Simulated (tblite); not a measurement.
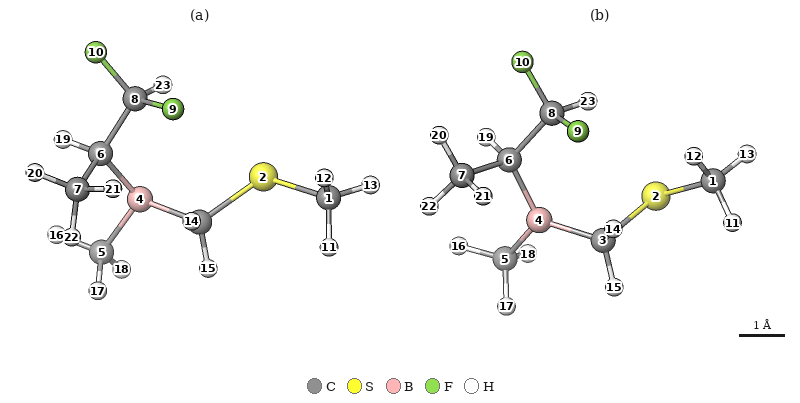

The structure of C$_{6}$H$_{13}$BF$_{2}$S before (left) and after (right) a relaxation, at one scale.

A ball-and-stick model, seen at a tilt.

All numbers below come from GFN2-xTB geometry optimisation, gas phase in tblite 0.8.0. 

Summarise the run.

The atom that moves furthest after the best rigid fit is H22 (1.18 Å). By element the largest moves are H 1.18 Å, F 0.68 Å, S 0.65 Å, B 0.61 Å, C 0.56 Å. Some distances before and after: S2–C3 1.803 → 1.852 Å, C6–C7 1.505 → 1.542 Å, C3–B4 1.613 → 1.578 Å, C8–F10 1.396 → 1.362 Å. Among the angles between lasting bonds that change: C1–S2–C3 110.7° → 99.8°, C3–B4–C6 114.5° → 121.5°, S2–C3–B4 111.5° → 104.7°. Among other motions, groups turn about S2–C3 by about 30°, C6–C7 by about 25°, C1–S2 by about 20°. Over 166 geometry steps the energy falls by 108.1 kJ/mol. Cost: 1.3 s on 1 thread of Arm Neoverse V2, on a shared host.
